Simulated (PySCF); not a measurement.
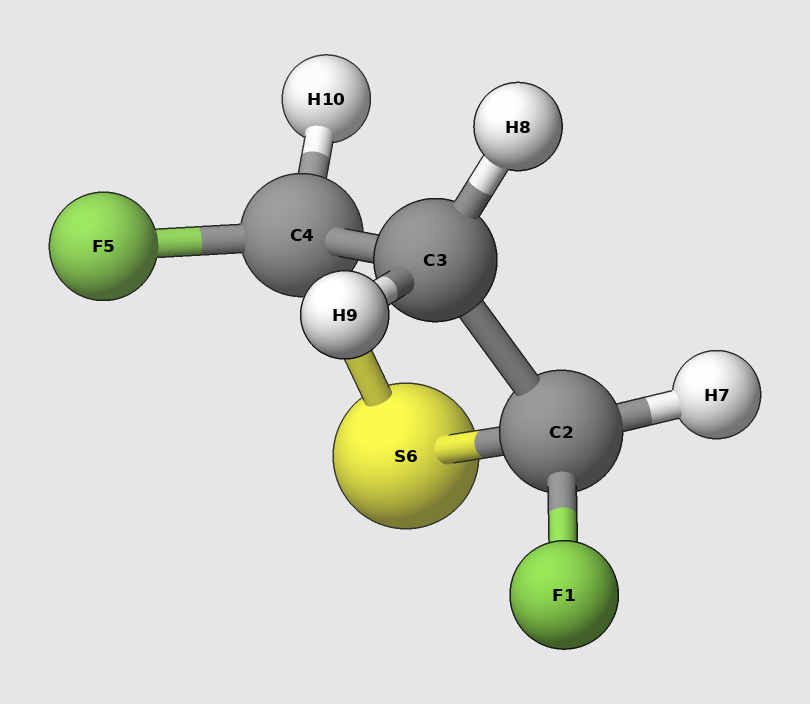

The geometry was computed by an optimisation with PBE0-D3(BJ)/def2-SVP. No frequency run is at hand to confirm it as a minimum. Properties computed with B3LYP/pcJ-1 indirect spin-spin coupling, non-relativistic, gas phase (PySCF 2.14.0). Isotopes: 13C, 19F, 1H, 33S.

Give the spin–spin coupling constants of these pairs, with the number of bonds between them: F1/H7, C3/F5, F5/H10, F1/C4, F1/H8, F5/H8.

```json
{"pair": "F1, H7", "bonds apart": "2", "J (Hz)": "70.1"}
{"pair": "C3, F5", "bonds apart": "2", "J (Hz)": "20.8"}
{"pair": "F5, H10", "bonds apart": "2", "J (Hz)": "70.1"}
{"pair": "F1, C4", "bonds apart": "3", "J (Hz)": "−1.2"}
{"pair": "F1, H8", "bonds apart": "3", "J (Hz)": "6.5"}
{"pair": "F5, H8", "bonds apart": "3", "J (Hz)": "6.5"}
```

Density functionals are unreliable for couplings to fluorine, so those rows may be far off.

The B3LYP/pcJ-1 indirect spin-spin coupling run behind this (10 atoms in its input) took 27 s of wall time on one thread (processor not recorded).
